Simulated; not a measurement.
# Stretching a chain: zigzag Be chain

Runs of a zigzag Be chain, by PBE; each point is a run of its own.

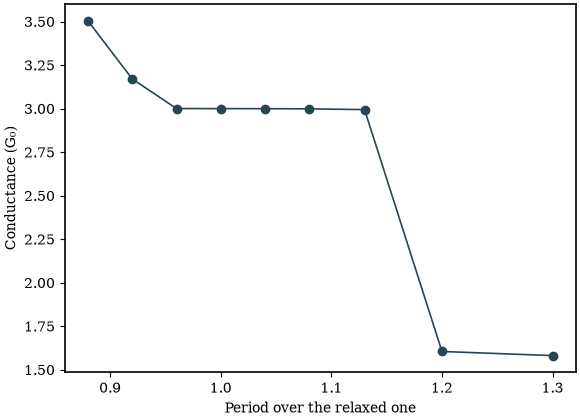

At the relaxed period the conductance is 3.00 G₀; squeezed to 0.88 of it the chain has 3.50 and drawn out to 1.30 it has 1.58. The sizes of the chain's magnetic moments add up to 0.3 μB a cell at 0.88 and 0.4 at 1.3. They change most between 1.13 and 1.2, from 0.0 to 0.5 μB, where the conductance goes from 2.99 to 1.60 G₀; runs started from other moments may change elsewhere. The atoms stay evenly spaced along the axis here, where a real chain might bend, pair up or break. The values count the open channels of a perfect chain, without contacts. Thermal smearing or an odd number of channels over both spins keeps some of them from being whole numbers.

Values given without a source come from calculations.

Wall times in the study that this comes from, which may hold more runs than are used here (SCF and transmission, PBE, spin-polarised, Be, 2 atoms, cutoff 420 eV), all on 4 threads of Arm Neoverse V2, shared host:

| k-mesh | wall time |
| --- | --- |
| 1×1×43 | 25 s |
| 1×1×41 | 23 s |
| 1×1×39 | 25 s |
| 1×1×38 | 25 s |
| 1×1×36 | 25 s |
| 1×1×35 | 24 s |
| 1×1×33 | 32 s |
| 1×1×31 | 29 s |
| 1×1×29 | 22 s |
